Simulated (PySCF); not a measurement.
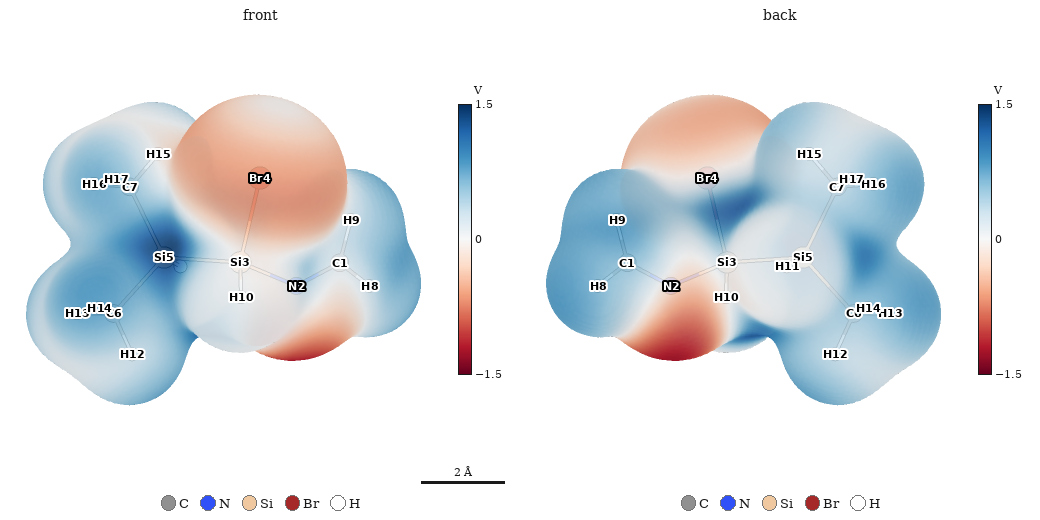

The picture shows: C3H10BrNSi2. The molecular electrostatic potential painted on the density surface at 0.002 e/bohr³, seen from the front and from behind; the colour scale runs from red (negative) to blue (positive).

Geometry: GFN2-xTB.

The calculation used B3LYP/def2-SVPD, SCF density, gas phase in PySCF 2.14.0.

```xyz
17

C     3.2150   -1.0714   -0.6768
N     2.0526   -1.3930   -0.3509
Si    0.9282   -0.7114    0.7531
Br    1.9832    0.8291    2.0361
Si   -0.8120    0.2624   -0.4265
C    -2.3692   -0.7844   -0.1364
C    -1.1096    2.0358    0.1947
H     3.7313   -1.6400   -1.4444
H     3.7701   -0.2394   -0.2324
H     0.7186   -1.7978    1.7029
H    -0.5105    0.3065   -1.8695
H    -2.2287   -1.8074   -0.4733
H    -3.2157   -0.3755   -0.6796
H    -2.6436   -0.8185    0.9148
H    -0.2260    2.6570    0.0721
H    -1.9234    2.5115   -0.3463
H    -1.3673    2.0487    1.2513
```

### Which sites attract a positive test charge, and which a negative one?

A positive charge is drawn to the negative regions and a negative charge to the positive ones. The most negative region (about −1.2 V) lies over N2, the most positive (about +1.3 V) over Si3 and Si5. N2 is a likely acceptor of a hydrogen bond.

The TDDFT B3LYP/def2-SVPD run behind this (17 atoms in its input) took 1.8 min (wall time) on one thread of Intel Xeon at 2.7 GHz, with a peak memory of 0.95 GiB. The host was shared with other jobs, which can slow a run.
